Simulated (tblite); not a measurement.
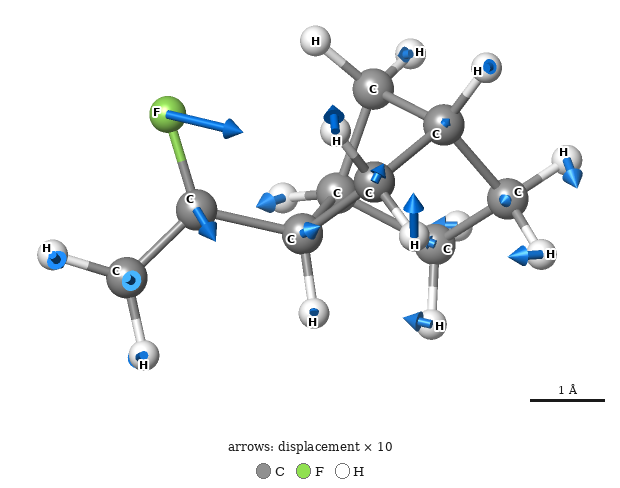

This is a relaxation of C9H13F. The starting structure is drawn; blue arrows show the displacements, magnified 10 times. The two geometries are superimposed by the best rigid fit.

Style: ball-and-stick. Shown at a tilt.

Computed with GFN2-xTB geometry optimisation, gas phase (tblite). 

Q: Which element moves most?

A: Fluorine: up to 0.12 Å, against 0.08 Å for hydrogen.

Q: Describe the change and its energy.

A: The energy falls by 0.098 eV in 49 geometry steps. The largest move after the best rigid fit is that of the F atom, 0.12 Å. By element the largest moves are F 0.12 Å, H 0.08 Å, C 0.06 Å. Among the contacts that change: C–C 1.346 → 1.320 Å, C–C 1.563 → 1.548 Å, C–C 1.547 → 1.532 Å, C–C 1.531 → 1.543 Å. Bond angles that change, for instance: F–C–C 119.4° → 114.4°, C–C–C 124.2° → 127.2°, C–C–H 109.9° → 106.9°.

Cost: the GFN2-xTB geometry optimisation behind this (23 atoms in its input) took 0.38 s on one thread of Arm Neoverse V1, with a peak memory of 0.18 GiB. The host was shared, so the time is rough.
